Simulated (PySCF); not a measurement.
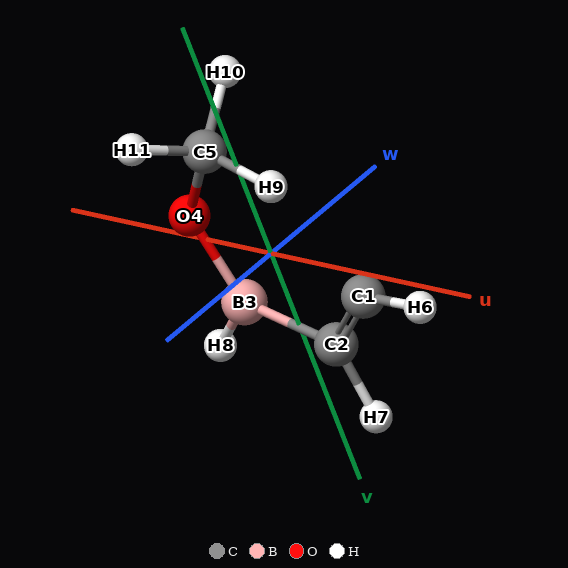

The lines u, v and w are the principal axes of the g tensor. The species is neutral and a spin doublet. Computed geometry: GFN2-xTB optimisation. No frequency run is at hand to confirm it as a minimum. Level of theory: UKS B3LYP, pcH-1 on B C H O, non-relativistic, mean-field spin-orbit, GIAO (PySCF 2.14.0).

Along which axis does g lie farthest from the free-electron value?

Along u: the shift is −804 ppm.

Give the principal values and shifts.

```
axis        g  shift (ppm)
   u  2.00152         −804
   v  2.00225          −68
   w  2.00299          667
```

The geometry is semi-empirical. Around B such bond lengths and angles can be off by a tenth of an ångström or more and by several degrees, and values that hang on the shape move with them.

Timing: the PySCF run behind this (11 atoms in its input) took 17 s on one thread of Arm Neoverse V2, with a peak memory of 0.65 GiB. The host was shared, so the time is rough.
